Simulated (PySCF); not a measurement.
## Excited-state calculation, with input and output: NH₃O

- system: NH₃O (hydroxylamine), SMILES NO
- method: TDDFT wB97X-D/aug-cc-pVTZ, vertical, gas phase, core orbitals frozen in the response (PySCF 2.14.0)

The geometry comes from this level: PBE0-D3(BJ)/def2-TZVP.

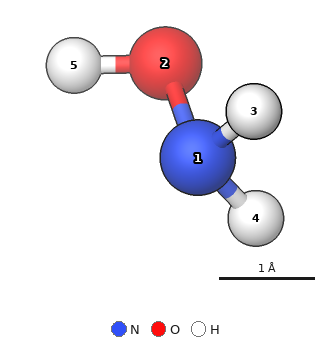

Figure 1. The structure (ball-and-stick view, seen at a tilt; atoms are numbered from 1 in the order of the input). Bond lengths as drawn: H–N 1.02 Å, H–O 0.96 Å and N–O 1.42 Å.

Input
```
{"job": {"kind": "uv", "xc": "wB97X-D", "basis": "aug-cc-pVTZ", "ip": true, "dynamic": false}, "charge": 0, "multiplicity": 1}
N     -0.484913     0.133414    -0.230162
O      0.892755    -0.204046    -0.327159
H     -0.588370     0.516992     0.704909
H     -0.967607    -0.760352    -0.221821
H      1.176460     0.278751    -1.107338
```

The first line tells a small driver script what to run in PySCF; the rest is the geometry in Å.

Command:
```bash
OMP_NUM_THREADS=1 python <driver script> task.json out
```

What the program printed
```
coarse grid: 4008 points
cycle   1  E = -131.6857274311  dE =  5.423e-02  |g| = 5.374e-01  |ddm| = 4.110e+00
cycle   2  E = -131.6828175468  dE =  2.910e-03  |g| = 5.978e-01  |ddm| = 1.276e+00
cycle   3  E = -131.7388999423  dE = -5.608e-02  |g| = 6.277e-02  |ddm| = 6.497e-01
cycle   4  E = -131.7395172626  dE = -6.173e-04  |g| = 1.837e-02  |ddm| = 1.064e-01
cycle   5  E = -131.7395863792  dE = -6.912e-05  |g| = 7.262e-03  |ddm| = 3.390e-02
cycle   6  E = -131.7396000916  dE = -1.371e-05  |g| = 1.008e-03  |ddm| = 1.699e-02
cycle   7  E = -131.7396008698  dE = -7.782e-07  |g| = 2.680e-04  |ddm| = 5.111e-03
final grid: 38320 points
cycle   8  E = -131.7328301508  dE = -4.752e-05  |g| = 3.748e-03  |ddm| = 8.400e-02
cycle   9  E = -131.7328315100  dE = -1.359e-06  |g| = 3.124e-03  |ddm| = 1.114e-02
cycle  10  E = -131.7328332811  dE = -1.771e-06  |g| = 3.652e-04  |ddm| = 4.389e-03
cycle  11  E = -131.7328333393  dE = -5.822e-08  |g| = 2.212e-04  |ddm| = 1.382e-03
cycle  12  E = -131.7328333508  dE = -1.141e-08  |g| = 8.277e-05  |ddm| = 3.733e-04
cycle  13  E = -131.7328333534  dE = -2.670e-09  |g| = 1.660e-05  |ddm| = 2.519e-04
cycle  14  E = -131.7328333536  dE = -1.834e-10  |g| = 2.518e-06  |ddm| = 6.852e-05
```

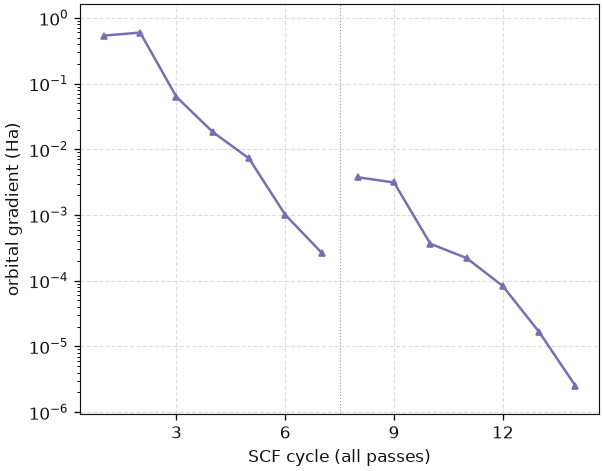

Figure 2. Convergence of the self-consistent field: orbital gradient against the SCF cycle. The dotted line marks the change from a coarse to the final integration grid. The first 7 cycles use a coarse grid, the final grid takes over at cycle 8, and the field converges after 14 cycles in all.

```
converged SCF energy = -131.7328333536

Static polarisability (au): isotropic 18.697, principal 16.832 17.349 21.911

Singlet excitations
state   eV       nm        f      main configurations
  1   6.3104    196.5   0.02002   H->L 0.86, H->L+5 0.12
  2   6.8201    181.8   0.01485   H->L+1 0.72, H->L+4 0.14, H->L+3 0.09
  3   7.2110    171.9   0.00903   H-1->L 0.60, H-1->L+1 0.19, H-1->L+5 0.09
  4   7.4221    167.0   0.00050   H->L+2 0.87, H->L+7 0.09
  5   7.8164    158.6   0.01621   H-1->L+1 0.54, H-1->L 0.24, H-1->L+4 0.10
  6   7.9394    156.2   0.05132   H->L+3 0.78, H->L+1 0.11
  7   8.5277    145.4   0.01932   H-1->L+2 0.89
  8   8.8813    139.6   0.00141   H-1->L+3 0.72, H-1->L+12 0.12, H-1->L+1 0.08
  9   8.9905    137.9   0.01681   H->L+4 0.56, H->L+5 0.20, H->L+1 0.10
 10   9.0179    137.5   0.00598   H->L+5 0.59, H->L+4 0.15, H->L 0.10

Triplet excitations (Tamm-Dancoff, eV): 6.1358 6.3787 6.9448 7.2938
Vertical ionisation energy (delta-SCF) = 10.5532 eV
```

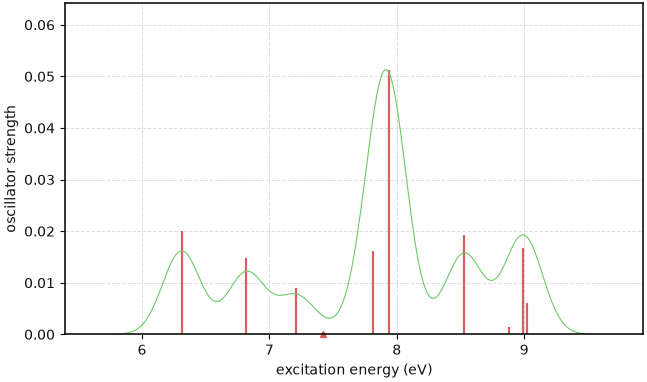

Figure 3. Computed excitations as sticks (degenerate states added up, dark ones marked on the axis), with a Gaussian envelope of 0.35 eV full width at half maximum, scaled to the tallest. Of the 10 states the lowest lies at 6.31 eV (f = 0.020); the strongest line is at 7.94 eV, or 156 nm (f = 0.051).

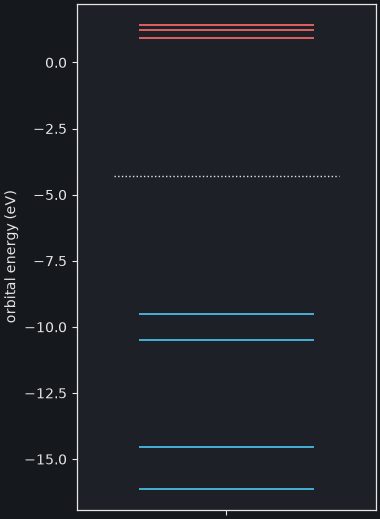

Figure 4. Orbital energies near the frontier; the dotted line parts filled from empty levels, and levels within 0.02 eV of each other stand side by side. Highest filled −9.52 eV, lowest empty 0.92 eV, 10.44 eV apart.

Summary

| quantity | value |
| --- | --- |
| outcome | converged |
| total energy | −131.732833 hartree |
| HOMO | −9.52 eV |
| LUMO | 0.92 eV |
| dipole moment | 0.57 D |
| mean polarisability | 18.70 a.u. |
| vertical ionisation energy | 10.55 eV |
| lowest singlet excitation | 6.31 eV |
| hardware | 1 CPU thread, shared host |
| wall time | 25 s |
| peak memory | 0.51 GiB |

Hardware used: one thread of Arm Neoverse N1. The machine was shared with other jobs.
